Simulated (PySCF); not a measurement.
# B2PLYP/def2-SVP run of CH6GaN (SMILES [CH3][GaH][NH2])

What is the vertical ionisation energy of CH6GaN at B2PLYP/def2-SVP? Input form: a Python script.

Program for the calculation: PySCF 2.14.0.

## Step 1: The system as given

The species is CH6GaN (9 atoms), meant as a singlet with charge 0. SMILES: `[CH3][GaH][NH2]`. The coordinates come from a PBE0-D4/def2-TZVP relaxation.

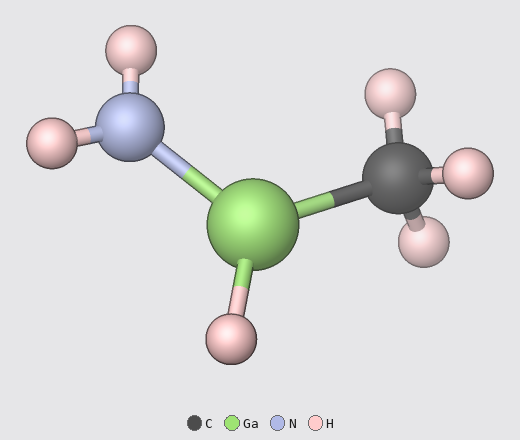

The structure, seen from a chosen angle (carbon dark grey, gallium green, nitrogen light blue, hydrogen pink).

## Step 2: A single-point energy at B2PLYP/def2-SVP

The input, input.py:

```python
# [CH3][GaH][NH2]
from pyscf import gto, dft, mp

molecule = gto.Mole()
molecule.atom = '''
C   -0.279100   0.944700  -1.124800
Ga   0.513400  -0.531900  -0.104400
N   -0.068200  -0.807600   1.596800
H   -0.756000   0.568300  -2.033100
H    0.493400   1.652200  -1.435600
H   -1.026300   1.483500  -0.540100
H    1.617900  -1.521300  -0.608700
H    0.276500  -1.536600   2.197700
H   -0.771600  -0.251300   2.052200
'''
molecule.max_memory = 1860
molecule.basis = 'def2-svp'
molecule.verbose = 3
molecule.build()

ks = dft.RKS(molecule, xc='0.53*HF + 0.47*B88, 0.73*LYP')
ks.conv_tol = 1e-10
ks.grids.level = 2
ks.kernel()
if not ks.converged:
    ks = ks.newton().run(ks.mo_coeff, ks.mo_occ)

pt = mp.MP2(ks, frozen=11).run()
e_final = ks.e_tot + 0.27 * pt.e_corr
print('PT2 part  %.8f' % (0.27 * pt.e_corr))
print(f'total energy: {e_final:.8f} hartree')
```

Launch:

```
OMP_NUM_THREADS=1 python input.py
```

The program printed:

```text
converged SCF energy = -2020.35785960716
E(RMP2) = -2021.02170531884  E_corr = -0.663845711682694
E(SCS-RMP2) = -2021.00188742425  E_corr = -0.644027817086585
PT2 part  -0.17923834
total energy: -2020.53709795 hartree
```

Run time: 5.4 s. Hardware: 1 thread of Intel Xeon Platinum 8488C (Sapphire Rapids), shared host; peak memory 0.41 GiB.

## Step 3: The doublet cation

The input, calc.py:

```python
from pyscf import gto, dft, mp

mol = gto.Mole()
mol.atom = [
    ('C', (-0.279100, 0.944700, -1.124800)),
    ('Ga', (0.513400, -0.531900, -0.104400)),
    ('N', (-0.068200, -0.807600, 1.596800)),
    ('H', (-0.756000, 0.568300, -2.033100)),
    ('H', (0.493400, 1.652200, -1.435600)),
    ('H', (-1.026300, 1.483500, -0.540100)),
    ('H', (1.617900, -1.521300, -0.608700)),
    ('H', (0.276500, -1.536600, 2.197700)),
    ('H', (-0.771600, -0.251300, 2.052200)),
]
mol.max_memory = 1860
mol.charge = 1
mol.verbose = 3
mol.basis = 'def2-svp'
mol.spin = 1
mol.build()

mf = dft.UKS(mol)
mf.xc = '0.53*HF + 0.47*B88, 0.73*LYP'
mf.conv_tol = 1e-10
mf.grids.level = 2
mf.kernel()
if not mf.converged:
    mf = mf.newton().run(mf.mo_coeff, mf.mo_occ)

pt = mp.MP2(mf, frozen=11).run()
etot = mf.e_tot + 0.27 * pt.e_corr
print('PT2 part  %.8f' % (0.27 * pt.e_corr))
print('E(%s) = %.9f' % ('B2PLYP', etot))
```

Launch:

```
OMP_NUM_THREADS=1 python calc.py
```

The program printed:

```text
converged SCF energy = -2020.03198045267  <S^2> = 0.75460672  2S+1 = 2.0046014
E(UMP2) = -2020.63011416881  E_corr = -0.598133716144099
E(SCS-UMP2) = -2020.61471366359  E_corr = -0.582733210922312
PT2 part  -0.16149610
E(B2PLYP) = -2020.193476556
```

Run time: 10 s. Hardware: 1 thread of Intel Xeon Platinum 8488C (Sapphire Rapids), shared host; peak memory 0.42 GiB.

## Step 4: Results

Level: B2PLYP/def2-SVP, 11 core orbitals frozen.

| quantity | value |
| --- | --- |
| singlet CH6GaN: total energy | -2020.53710 Eh |
| singlet CH6GaN: dipole moment (SCF part) | 0.90 D |
| singlet CH6GaN: HOMO energy (SCF part's orbitals) | -8.25 eV |
| singlet CH6GaN: LUMO energy (SCF part's orbitals) | 0.92 eV |
| singlet CH6GaN: HOMO–LUMO gap (SCF part's orbitals) | 9.17 eV |
| doublet cation: total energy | -2020.19348 Eh |
| doublet cation: HOMO energy (SCF part's orbitals) (highest over α and β) | -14.19 eV |
| doublet cation: LUMO energy (SCF part's orbitals) (lowest over α and β) | -9.72 eV |
| doublet cation: ⟨S²⟩ | 0.755 |
| vertical ionisation energy (to the doublet cation) | 9.350 eV |

**Reading.** The vertical ionisation energy comes to 9.35 eV (902 kJ/mol). −ε(HOMO) before ionisation, 8.25 eV, is 1.10 eV below this ionisation energy.
